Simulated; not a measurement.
ClGaH₂O···HBr

```xyz
7

Ga    0.0677   -0.2437   -0.0726
Cl   -0.1506   -0.5373    2.1191
H     1.4379    0.0584   -0.7070
O    -1.4265   -0.5451   -0.9735
H    -2.1913   -0.7420   -0.4205
Br   -0.2730    3.1449    1.1409
H    -0.2477    2.0284    2.1438
```

Not at a stationary point (largest force 1.5 eV/Å).

Computed with an electronic-structure code, RKS PBE0-D4/def2-SVP.

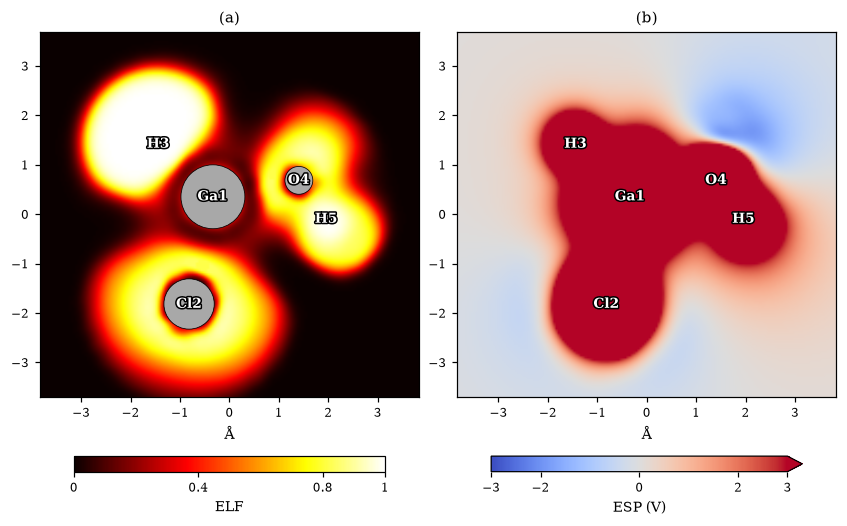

Figure 1. (a) electron localisation function; (b) molecular electrostatic potential on the plane of atoms Cl2, Ga1 and O4. Grey discs cover the atomic cores in the ELF map.

Read the bonding off the picture.

Answer.
- The plane passes through Ga, Cl, H and O nuclei.
- Ga–O (1.77 Å): the ELF peaks at about 0.85 in the valence shell of O, 0.6 Å from its nucleus, and is about 0.25 at the midpoint.
- Ga–Cl (2.22 Å): the ELF peaks at about 0.80 in the valence shell of Cl, 0.9 Å from its nucleus, and is about 0.55 at the midpoint.
- O–H (0.96 Å): the ELF climbs to about 1 towards the hydrogen, as it does in any bond to H: an ordinary covalent bond to hydrogen.
- Ga–H (1.54 Å): the ELF climbs to about 1 towards the hydrogen.
- The ELF also peaks beside Cl2 and O4, away from the bonds: lone-pair regions.
- Outside the dense part of the complex the potential is most negative (−1.9 V) near O4.

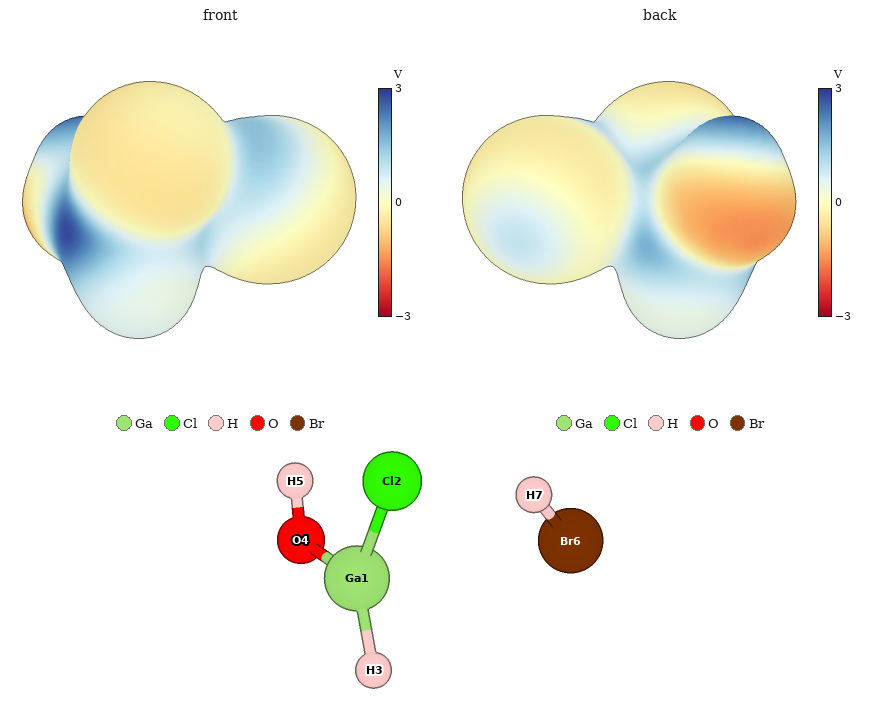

Figure 2. The molecular electrostatic potential painted on the density surface at 0.002 e/bohr³, seen from the front and from behind; the colour scale runs from red (negative) to blue (positive). The bare structure is drawn below in the same view.

Which sites attract a positive test charge, and which a negative one?

Answer. A positive charge is drawn to the negative regions and a negative charge to the positive ones. The most negative region (about −1.5 V) lies over O4, the most positive (about +2.6 V) over Ga1. Br6 shows a σ-hole: about +0.9 V at the tip opposite its bond, against about −0.1 V on its flanks. O4 is a likely acceptor of a hydrogen bond.

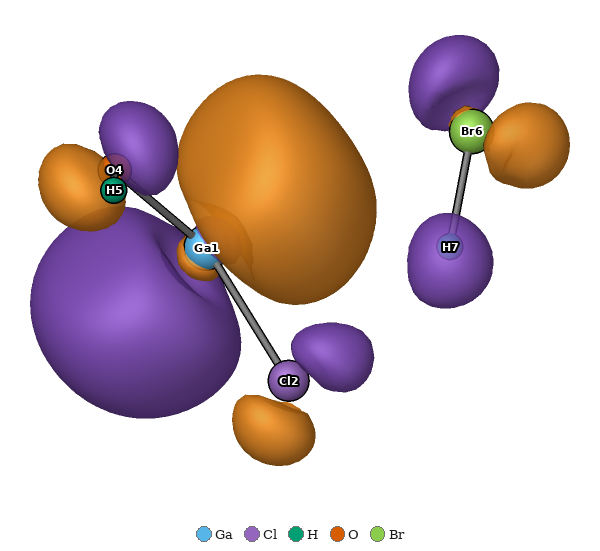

Figure 3. The LUMO at ±0.1 Å⁻³ᐟ² (orange and purple are the two phases), seen from one side.

Where does this orbital lie, and at what energy?

Answer. It lies mainly on Ga1 (about 65 %), Br6 (about 10 %), O4 (about 10 %) and Cl2 (about 5 %). Its energy is −1.00 eV.

Timing: the PBE0-D4/def2-SVP relaxation behind this (7 atoms in its input) took 13 s of wall time on 4 threads of Intel Xeon Platinum 8488C (Sapphire Rapids), with a peak memory of 0.31 GiB. Command: `dft run input.yaml --threads 4 --pin off --max-ram 5120MiB --backend cpu --events-out ev --progress --plain --runs-dir out`. The host was shared, and the program was a development build.
